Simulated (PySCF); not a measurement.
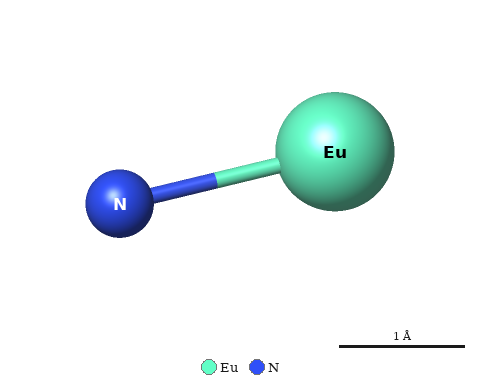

A diatomic species, drawn at its r2SCAN/x2c-SVPall (UKS) bond length. State: neutral, septet. Singly occupied orbitals: π↑↑ δ↑↑ φ↑↑. Program: PySCF 2.14.0; spin-free X2C-1e, Gaussian nucleus.

Give the equilibrium distance, the harmonic wavenumber and the dissociation energy to ground-configuration atoms with BP86/x2c-SVPall (UKS); LC-wPBE/x2c-SVPall (UKS); M06/x2c-SVPall (UKS); PBE/x2c-SVPall (UKS); PBE0/x2c-SVPall (UKS); r2SCAN/x2c-SVPall (UKS).

The species is EuN.

```csv
level,r_e (Å),ω_e (cm⁻¹),D_e (eV)
BP86/x2c-SVPall (UKS),1.811,721,3.05
LC-wPBE/x2c-SVPall (UKS),1.766,646,2.30
M06/x2c-SVPall (UKS),1.806,573,1.75
PBE/x2c-SVPall (UKS),1.807,721,3.05
PBE0/x2c-SVPall (UKS),1.810,608,2.03
r2SCAN/x2c-SVPall (UKS),1.804,714,2.69
```

The determinant isn't a pure spin state (⟨S²⟩ up to 12.67).
